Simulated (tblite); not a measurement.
# Run report: CaP2H2 (charge +2), geometry relaxation

System: CaP2H2, charge +2.
Method: GFN2-xTB geometry optimisation, gas phase (tblite 0.8.0).

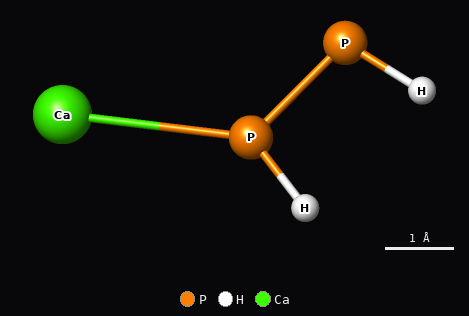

Fig. 1: The starting structure (ball-and-stick view, seen at a tilt). Sticks mark near contacts.

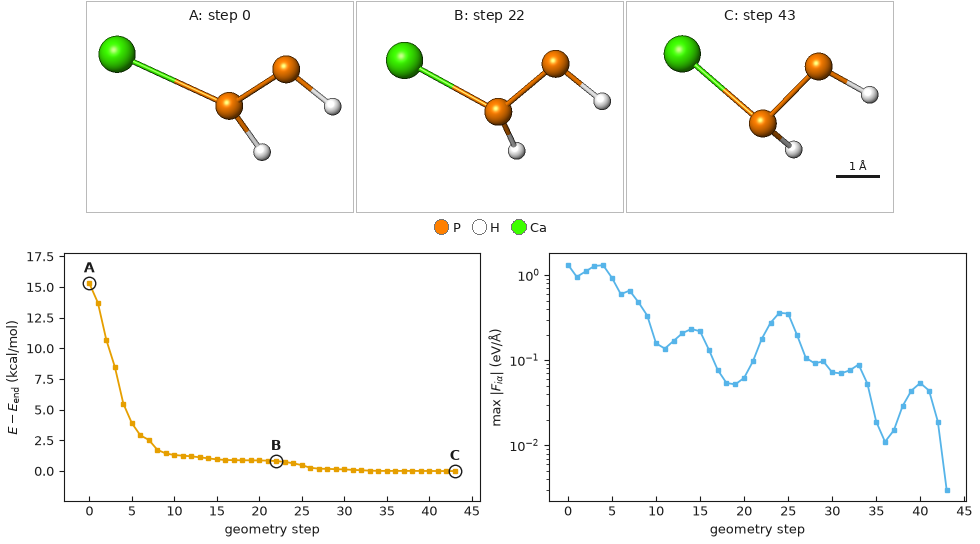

Fig. 2: Frames of the relaxation (ball-and-stick view, seen at a tilt) above the curves, on which the letters mark them (steps are counted from 0).

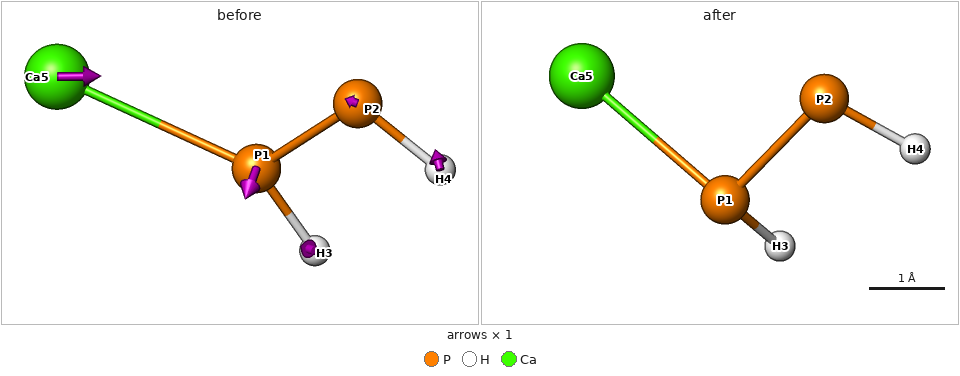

Fig. 3: Before (left) and after (right) the relaxation, at one scale (ball-and-stick view, seen at a tilt). The pink arrows give the displacements, at true length. The largest move after the best rigid fit is that of Ca5, 0.60 Å. By element the largest moves are Ca 0.60 Å, P 0.55 Å, H 0.33 Å. Among the contacts that change: P1–Ca5 2.983 → 2.665 Å, P1–P2 2.009 → 2.095 Å, P2–H4 1.429 → 1.423 Å. Among the angles that change: H3–P1–Ca5 137.3° → 113.3°, P2–P1–Ca5 122.3° → 100.9°, P2–P1–H3 99.9° → 105.8°. The energy falls by 15.3 kcal/mol in 43 geometry steps. The largest force component goes from 1.3 to 0.003 eV/Å. (Atoms are counted from 1 in the order of the input.)

The input and output of the run follow.

### Input
```
{"job": {"kind": "relax", "xc": "GFN2-xTB", "basis": "xTB"}, "charge": 2, "multiplicity": 1}
P     -1.002300     0.694100     0.011800
P      1.005900     0.726700    -0.018200
H     -1.227500    -0.722600    -0.023200
H      1.264800    -0.678400    -0.061900
Ca    -2.640100     3.180100    -0.175900
```

The first line tells a small driver script what to run in tblite; the rest is the geometry in Å.

Command:
```bash
OMP_NUM_THREADS=1 python <driver script> task.json out
```

### What the program printed
```
step      E/eV     max force
  0    -149.05072    1.677
  1    -149.11880    1.024
  2    -149.25088    1.250
  3    -149.34594    1.488
  4    -149.47605    1.668
  5    -149.54484    1.224
  6    -149.58801    0.600
  7    -149.60419    0.659
  8    -149.63910    0.542
  9    -149.65213    0.388
 10    -149.65763    0.204
 11    -149.65994    0.158
 12    -149.66224    0.179
 13    -149.66561    0.213
 14    -149.66943    0.245
 15    -149.67299    0.233
 16    -149.67503    0.142
 17    -149.67577    0.082
 18    -149.67615    0.069
 19    -149.67644    0.058
 20    -149.67679    0.077
 21    -149.67750    0.107
 22    -149.67901    0.188
 23    -149.68196    0.307
 24    -149.68673    0.420
 25    -149.69346    0.433
 26    -149.70261    0.254
 27    -149.70593    0.135
 28    -149.70663    0.130
 29    -149.70765    0.131
 30    -149.70850    0.103
 31    -149.71015    0.087
 32    -149.71140    0.096
 33    -149.71297    0.099
 34    -149.71361    0.054
 35    -149.71376    0.024
 36    -149.71378    0.016
 37    -149.71380    0.016
 38    -149.71384    0.030
 39    -149.71392    0.046
 40    -149.71405    0.059
 41    -149.71421    0.051
 42    -149.71429    0.023
 43    -149.71431    0.004
```

### Trajectory as extended XYZ (Å, eV, eV/Å), 39 of the 44 frames kept, from step=0 to step=43
```
5
Properties=species:S:1:pos:R:3:forces:R:3 step=0 energy=-149.05072
P    -1.0023    0.6941    0.0118   -0.4180  -0.5970   0.3370
P     1.0059    0.7267   -0.0182    1.3280   0.9960  -0.2350
H    -1.2275   -0.7226   -0.0232   -0.9960   0.4270  -0.2420
H     1.2648   -0.6784   -0.0619   -0.3770  -0.0340   0.1490
Ca   -2.6401    3.1801   -0.1759    0.4630  -0.7920  -0.0090
5
Properties=species:S:1:pos:R:3:forces:R:3 step=1 energy=-149.11880
P    -1.0083    0.6855    0.0166    0.2180  -0.3030   0.3780
P     1.0249    0.7410   -0.0216    0.6200   0.6750  -0.2380
H    -1.2418   -0.7165   -0.0266   -0.9550   0.2530  -0.2680
H     1.2594   -0.6788   -0.0598   -0.3270   0.1530   0.1500
Ca   -2.6334    3.1688   -0.1760    0.4440  -0.7770  -0.0220
5
Properties=species:S:1:pos:R:3:forces:R:3 step=2 energy=-149.25088
P    -1.0044    0.6639    0.0379    1.1030   0.4300   0.4000
P     1.0706    0.7845   -0.0353   -0.5440  -0.1650  -0.1890
H    -1.2977   -0.6995   -0.0418   -0.8070  -0.1460  -0.2970
H     1.2398   -0.6726   -0.0511   -0.1440   0.5970   0.1230
Ca   -2.6074    3.1235   -0.1772    0.3910  -0.7160  -0.0380
5
Properties=species:S:1:pos:R:3:forces:R:3 step=3 energy=-149.34594
P    -0.9850    0.6532    0.0627    1.2820   0.6800   0.3310
P     1.1027    0.8184   -0.0501   -1.0360  -0.6480  -0.1010
H    -1.3593   -0.6874   -0.0598   -0.6270  -0.1660  -0.2700
H     1.2208   -0.6568   -0.0416    0.0330   0.7820   0.0740
Ca   -2.5784    3.0725   -0.1787    0.3480  -0.6490  -0.0330
5
Properties=species:S:1:pos:R:3:forces:R:3 step=5 energy=-149.54484
P    -0.9035    0.6472    0.1327    0.2200   0.2550  -0.0460
P     1.1459    0.8696   -0.0867   -0.9280  -0.7900   0.1090
H    -1.5316   -0.6504   -0.1126    0.0790   0.4800   0.0090
H     1.1815   -0.5852   -0.0176    0.4120   0.4580  -0.0760
Ca   -2.4915    2.9187   -0.1831    0.2160  -0.4030   0.0040
5
Properties=species:S:1:pos:R:3:forces:R:3 step=6 energy=-149.58801
P    -0.8863    0.6541    0.1411   -0.5970   0.0270  -0.0520
P     1.1267    0.8539   -0.0887   -0.1290  -0.1030   0.0340
H    -1.5535   -0.6325   -0.1199    0.1460   0.5260   0.0730
H     1.1875   -0.5618   -0.0164    0.4000  -0.1230  -0.0650
Ca   -2.4735    2.8862   -0.1836    0.1810  -0.3270   0.0090
5
Properties=species:S:1:pos:R:3:forces:R:3 step=7 energy=-149.60419
P    -0.8923    0.6581    0.1401   -0.6580   0.0250  -0.0090
P     1.1157    0.8449   -0.0873    0.0630   0.1370   0.0030
H    -1.5505   -0.6218   -0.1188    0.0750   0.4260   0.0550
H     1.1971   -0.5596   -0.0180    0.3570  -0.2940  -0.0520
Ca   -2.4692    2.8783   -0.1835    0.1630  -0.2940   0.0030
5
Properties=species:S:1:pos:R:3:forces:R:3 step=8 energy=-149.63910
P    -0.9167    0.6692    0.1426   -0.3740   0.1330   0.1050
P     1.0923    0.8312   -0.0865    0.1990   0.4430  -0.0210
H    -1.5530   -0.5837   -0.1185   -0.1350   0.0380  -0.0200
H     1.2274   -0.5585   -0.0216    0.2460  -0.4810  -0.0380
Ca   -2.4491    2.8417   -0.1835    0.0640  -0.1330  -0.0260
5
Properties=species:S:1:pos:R:3:forces:R:3 step=9 energy=-149.65213
P    -0.9290    0.6762    0.1500   -0.0780   0.1390   0.1380
P     1.0858    0.8344   -0.0886    0.1090   0.3050   0.0070
H    -1.5675   -0.5613   -0.1220   -0.1850  -0.1260  -0.0430
H     1.2441   -0.5607   -0.0226    0.1890  -0.3350  -0.0530
Ca   -2.4324    2.8114   -0.1843   -0.0340   0.0170  -0.0500
5
Properties=species:S:1:pos:R:3:forces:R:3 step=10 energy=-149.65763
P    -0.9328    0.6802    0.1564    0.0610   0.0630   0.1230
P     1.0867    0.8418   -0.0898    0.0060   0.0570   0.0390
H    -1.5795   -0.5549   -0.1251   -0.1440  -0.0990  -0.0320
H     1.2520   -0.5656   -0.0234    0.1580  -0.1090  -0.0690
Ca   -2.4257    2.7984   -0.1855   -0.0810   0.0880  -0.0610
5
Properties=species:S:1:pos:R:3:forces:R:3 step=11 energy=-149.65994
P    -0.9333    0.6821    0.1600    0.0740  -0.0010   0.1030
P     1.0879    0.8454   -0.0892   -0.0270  -0.0850   0.0490
H    -1.5842   -0.5561   -0.1261   -0.1030  -0.0310  -0.0180
H     1.2571   -0.5701   -0.0251    0.1370   0.0290  -0.0740
Ca   -2.4266    2.7986   -0.1871   -0.0810   0.0890  -0.0610
5
Properties=species:S:1:pos:R:3:forces:R:3 step=12 energy=-149.66224
P    -0.9340    0.6844    0.1653    0.0470  -0.0780   0.0860
P     1.0877    0.8465   -0.0873   -0.0190  -0.1690   0.0500
H    -1.5898   -0.5569   -0.1271   -0.0610   0.0410  -0.0020
H     1.2660   -0.5744   -0.0286    0.1060   0.1240  -0.0740
Ca   -2.4290    2.8004   -0.1898   -0.0730   0.0810  -0.0590
5
Properties=species:S:1:pos:R:3:forces:R:3 step=14 energy=-149.66943
P    -0.9376    0.6873    0.1897   -0.0590  -0.2330   0.0450
P     1.0843    0.8388   -0.0777    0.0520  -0.1680   0.0250
H    -1.6132   -0.5519   -0.1304    0.0330   0.1690   0.0310
H     1.3068   -0.5817   -0.0459   -0.0040   0.1940  -0.0520
Ca   -2.4396    2.8074   -0.2032   -0.0220   0.0380  -0.0480
5
Properties=species:S:1:pos:R:3:forces:R:3 step=15 energy=-149.67299
P    -0.9396    0.6839    0.2054   -0.0730  -0.2190   0.0310
P     1.0832    0.8311   -0.0723    0.0500  -0.0560   0.0130
H    -1.6279   -0.5442   -0.1323    0.0550   0.1540   0.0320
H     1.3295   -0.5804   -0.0565   -0.0420   0.1100  -0.0390
Ca   -2.4444    2.8095   -0.2119    0.0100   0.0110  -0.0380
5
Properties=species:S:1:pos:R:3:forces:R:3 step=16 energy=-149.67503
P    -0.9408    0.6779    0.2159   -0.0380  -0.1330   0.0330
P     1.0834    0.8262   -0.0694    0.0090   0.0520   0.0120
H    -1.6373   -0.5363   -0.1334    0.0440   0.0780   0.0180
H     1.3412   -0.5766   -0.0630   -0.0440   0.0050  -0.0330
Ca   -2.4457    2.8087   -0.2176    0.0300  -0.0030  -0.0300
5
Properties=species:S:1:pos:R:3:forces:R:3 step=17 energy=-149.67577
P    -0.9409    0.6732    0.2203   -0.0020  -0.0500   0.0390
P     1.0838    0.8259   -0.0687   -0.0240   0.0770   0.0170
H    -1.6410   -0.5316   -0.1339    0.0270   0.0100   0.0040
H     1.3431   -0.5740   -0.0652   -0.0330  -0.0340  -0.0340
Ca   -2.4442    2.8063   -0.2199    0.0330  -0.0040  -0.0260
5
Properties=species:S:1:pos:R:3:forces:R:3 step=18 energy=-149.67615
P    -0.9403    0.6699    0.2232    0.0100   0.0050   0.0420
P     1.0841    0.8278   -0.0685   -0.0380   0.0540   0.0210
H    -1.6430   -0.5291   -0.1344    0.0190  -0.0300  -0.0040
H     1.3423   -0.5727   -0.0664   -0.0240  -0.0270  -0.0360
Ca   -2.4422    2.8041   -0.2212    0.0330  -0.0020  -0.0230
5
Properties=species:S:1:pos:R:3:forces:R:3 step=19 energy=-149.67644
P    -0.9397    0.6673    0.2261    0.0030   0.0400   0.0420
P     1.0839    0.8303   -0.0679   -0.0350   0.0110   0.0220
H    -1.6441   -0.5281   -0.1348    0.0180  -0.0520  -0.0070
H     1.3409   -0.5722   -0.0681   -0.0190   0.0010  -0.0370
Ca   -2.4402    2.8026   -0.2227    0.0320  -0.0020  -0.0200
5
Properties=species:S:1:pos:R:3:forces:R:3 step=20 energy=-149.67679
P    -0.9395    0.6651    0.2302   -0.0170   0.0620   0.0420
P     1.0829    0.8328   -0.0665   -0.0210  -0.0340   0.0200
H    -1.6442   -0.5281   -0.1352    0.0210  -0.0610  -0.0080
H     1.3395   -0.5719   -0.0710   -0.0160   0.0370  -0.0370
Ca   -2.4378    2.8019   -0.2249    0.0320  -0.0030  -0.0170
5
Properties=species:S:1:pos:R:3:forces:R:3 step=22 energy=-149.67901
P    -0.9445    0.6571    0.2602   -0.1190   0.0940   0.0490
P     1.0727    0.8427   -0.0539    0.0590  -0.1780  -0.0110
H    -1.6382   -0.5334   -0.1366    0.0400  -0.0640  -0.0160
H     1.3333   -0.5684   -0.0954   -0.0140   0.1560  -0.0180
Ca   -2.4224    2.8019   -0.2416    0.0340  -0.0080  -0.0040
5
Properties=species:S:1:pos:R:3:forces:R:3 step=23 energy=-149.68196
P    -0.9560    0.6489    0.3034   -0.2040   0.0850   0.0620
P     1.0572    0.8519   -0.0357    0.1210  -0.2750  -0.0620
H    -1.6256   -0.5427   -0.1383    0.0640  -0.0400  -0.0240
H     1.3250   -0.5609   -0.1313   -0.0160   0.2420   0.0160
Ca   -2.3998    2.8027   -0.2656    0.0350  -0.0120   0.0070
5
Properties=species:S:1:pos:R:3:forces:R:3 step=24 energy=-149.68673
P    -0.9787    0.6372    0.3745   -0.2810   0.0180   0.0670
P     1.0312    0.8632   -0.0068    0.1640  -0.3610  -0.1400
H    -1.6003   -0.5585   -0.1410    0.1010   0.0320  -0.0200
H     1.3088   -0.5450   -0.1897   -0.0220   0.3270   0.0740
Ca   -2.3603    2.8030   -0.3043    0.0380  -0.0160   0.0200
5
Properties=species:S:1:pos:R:3:forces:R:3 step=25 energy=-149.69346
P    -1.0094    0.6248    0.4549   -0.2850  -0.1040   0.0420
P     0.9997    0.8721    0.0233    0.1490  -0.3530  -0.2020
H    -1.5633   -0.5760   -0.1438    0.1200   0.1340   0.0100
H     1.2828   -0.5203   -0.2546   -0.0220   0.3360   0.1260
Ca   -2.3090    2.7993   -0.3473    0.0390  -0.0130   0.0230
5
Properties=species:S:1:pos:R:3:forces:R:3 step=26 energy=-149.70261
P    -1.0388    0.6158    0.5110   -0.1550  -0.1990   0.0330
P     0.9737    0.8717    0.0401    0.0440  -0.0900  -0.1590
H    -1.5245   -0.5857   -0.1450    0.0710   0.1580   0.0200
H     1.2523   -0.4912   -0.2977    0.0200   0.1030   0.1020
Ca   -2.2619    2.7892   -0.3759    0.0190   0.0280   0.0040
5
Properties=species:S:1:pos:R:3:forces:R:3 step=27 energy=-149.70593
P    -1.0510    0.6076    0.5316   -0.0180  -0.1070   0.0530
P     0.9655    0.8670    0.0426   -0.0560   0.0810  -0.0930
H    -1.5186   -0.5777   -0.1457    0.0300   0.0450  -0.0260
H     1.2526   -0.4796   -0.3100    0.0260  -0.0580   0.0640
Ca   -2.2477    2.7827   -0.3859    0.0180   0.0390   0.0020
5
Properties=species:S:1:pos:R:3:forces:R:3 step=28 energy=-149.70663
P    -1.0657    0.5960    0.5692    0.0390  -0.0860  -0.0020
P     0.9510    0.8700    0.0525   -0.0920   0.0420  -0.0810
H    -1.5072   -0.5764   -0.1477    0.0220   0.0360  -0.0110
H     1.2477   -0.4681   -0.3363   -0.0010  -0.0120   0.0770
Ca   -2.2251    2.7783   -0.4052    0.0320   0.0200   0.0160
5
Properties=species:S:1:pos:R:3:forces:R:3 step=29 energy=-149.70765
P    -1.0636    0.5934    0.5617    0.0560   0.0150   0.0600
P     0.9515    0.8714    0.0464   -0.0970   0.0570  -0.0670
H    -1.5067   -0.5727   -0.1478   -0.0020  -0.0590  -0.0630
H     1.2453   -0.4688   -0.3276    0.0210  -0.0450   0.0580
Ca   -2.2256    2.7767   -0.4003    0.0210   0.0320   0.0130
5
Properties=species:S:1:pos:R:3:forces:R:3 step=31 energy=-149.71015
P    -1.0631    0.5860    0.5682   -0.0400   0.0430   0.0640
P     0.9395    0.8829    0.0326   -0.0050  -0.0290  -0.0670
H    -1.4952   -0.5762   -0.1539   -0.0020  -0.0700  -0.0450
H     1.2305   -0.4673   -0.3169    0.0480   0.0120   0.0390
Ca   -2.2109    2.7744   -0.3975   -0.0010   0.0440   0.0100
5
Properties=species:S:1:pos:R:3:forces:R:3 step=32 energy=-149.71140
P    -1.0635    0.5841    0.5686   -0.0760   0.0370   0.0460
P     0.9336    0.8856    0.0215    0.0390  -0.0520  -0.0590
H    -1.4905   -0.5787   -0.1577   -0.0030  -0.0590  -0.0250
H     1.2307   -0.4698   -0.3063    0.0440   0.0360   0.0280
Ca   -2.2094    2.7787   -0.3934   -0.0040   0.0380   0.0100
5
Properties=species:S:1:pos:R:3:forces:R:3 step=33 energy=-149.71297
P    -1.0638    0.5852    0.5609   -0.0890   0.0150   0.0130
P     0.9289    0.8847    0.0020    0.0720  -0.0570  -0.0360
H    -1.4874   -0.5827   -0.1628   -0.0060  -0.0310   0.0030
H     1.2402   -0.4777   -0.2844    0.0220   0.0550   0.0110
Ca   -2.2171    2.7904   -0.3832    0.0010   0.0180   0.0080
5
Properties=species:S:1:pos:R:3:forces:R:3 step=34 energy=-149.71361
P    -1.0644    0.5880    0.5532   -0.0530  -0.0050  -0.0090
P     0.9300    0.8808   -0.0077    0.0440  -0.0190  -0.0120
H    -1.4883   -0.5849   -0.1643   -0.0080  -0.0120   0.0150
H     1.2493   -0.4825   -0.2720    0.0080   0.0300   0.0020
Ca   -2.2258    2.7985   -0.3766    0.0080   0.0050   0.0050
5
Properties=species:S:1:pos:R:3:forces:R:3 step=35 energy=-149.71376
P    -1.0640    0.5903    0.5470   -0.0190  -0.0090  -0.0120
P     0.9332    0.8782   -0.0105    0.0110   0.0070  -0.0020
H    -1.4909   -0.5853   -0.1639   -0.0090  -0.0080   0.0120
H     1.2541   -0.4848   -0.2669    0.0050   0.0080  -0.0010
Ca   -2.2316    2.8015   -0.3731    0.0120   0.0020   0.0030
5
Properties=species:S:1:pos:R:3:forces:R:3 step=36 energy=-149.71378
P    -1.0640    0.5907    0.5456   -0.0060  -0.0070  -0.0110
P     0.9343    0.8780   -0.0105   -0.0020   0.0100   0.0010
H    -1.4918   -0.5854   -0.1635   -0.0090  -0.0090   0.0090
H     1.2546   -0.4850   -0.2664    0.0060   0.0040  -0.0020
Ca   -2.2323    2.8016   -0.3726    0.0110   0.0030   0.0020
5
Properties=species:S:1:pos:R:3:forces:R:3 step=37 energy=-149.71380
P    -1.0641    0.5908    0.5444    0.0060  -0.0050  -0.0090
P     0.9350    0.8783   -0.0105   -0.0150   0.0060   0.0030
H    -1.4925   -0.5859   -0.1630   -0.0080  -0.0100   0.0070
H     1.2548   -0.4849   -0.2661    0.0070   0.0040  -0.0020
Ca   -2.2323    2.8016   -0.3721    0.0100   0.0050   0.0010
5
Properties=species:S:1:pos:R:3:forces:R:3 step=38 energy=-149.71384
P    -1.0648    0.5904    0.5438    0.0190  -0.0020  -0.0080
P     0.9351    0.8790   -0.0103   -0.0290   0.0010   0.0060
H    -1.4932   -0.5870   -0.1623   -0.0070  -0.0100   0.0050
H     1.2547   -0.4841   -0.2665    0.0080   0.0050  -0.0020
Ca   -2.2310    2.8016   -0.3721    0.0090   0.0070  -0.0010
5
Properties=species:S:1:pos:R:3:forces:R:3 step=40 energy=-149.71405
P    -1.0698    0.5859    0.5435    0.0460   0.0040  -0.0040
P     0.9308    0.8835   -0.0093   -0.0540  -0.0210   0.0090
H    -1.4961   -0.5953   -0.1577   -0.0020  -0.0060  -0.0010
H     1.2559   -0.4777   -0.2704    0.0100   0.0130   0.0000
Ca   -2.2200    2.8036   -0.3735    0.0010   0.0100  -0.0040
5
Properties=species:S:1:pos:R:3:forces:R:3 step=41 energy=-149.71421
P    -1.0740    0.5814    0.5446    0.0390   0.0050  -0.0020
P     0.9253    0.8865   -0.0086   -0.0440  -0.0240   0.0070
H    -1.4982   -0.6024   -0.1540    0.0010  -0.0020  -0.0020
H     1.2582   -0.4720   -0.2741    0.0060   0.0130   0.0010
Ca   -2.2105    2.8063   -0.3753   -0.0020   0.0080  -0.0040
5
Properties=species:S:1:pos:R:3:forces:R:3 step=42 energy=-149.71429
P    -1.0763    0.5785    0.5461    0.0170   0.0020   0.0000
P     0.9209    0.8876   -0.0080   -0.0190  -0.0130   0.0030
H    -1.4991   -0.6063   -0.1521    0.0010   0.0010  -0.0010
H     1.2603   -0.4684   -0.2767    0.0020   0.0070   0.0010
Ca   -2.2050    2.8084   -0.3768   -0.0020   0.0030  -0.0020
5
Properties=species:S:1:pos:R:3:forces:R:3 step=43 energy=-149.71431
P    -1.0762    0.5783    0.5466    0.0020   0.0000   0.0000
P     0.9201    0.8871   -0.0081   -0.0020  -0.0030   0.0000
H    -1.4990   -0.6062   -0.1521    0.0000   0.0010   0.0000
H     1.2611   -0.4682   -0.2767    0.0000   0.0010   0.0000
Ca   -2.2051    2.8089   -0.3771   -0.0010   0.0000   0.0000
```

### Summary

| quantity | value |
| --- | --- |
| outcome | converged |
| total energy | −149.7143 eV |
| hardware | 1 CPU thread, shared host |
| peak memory | 0.34 GiB |

Cost: the GFN2-xTB geometry optimisation behind this (5 atoms in its input) took 0.18 s of wall time on one thread of Arm Neoverse V1. The machine was shared with other jobs, which can slow a run.
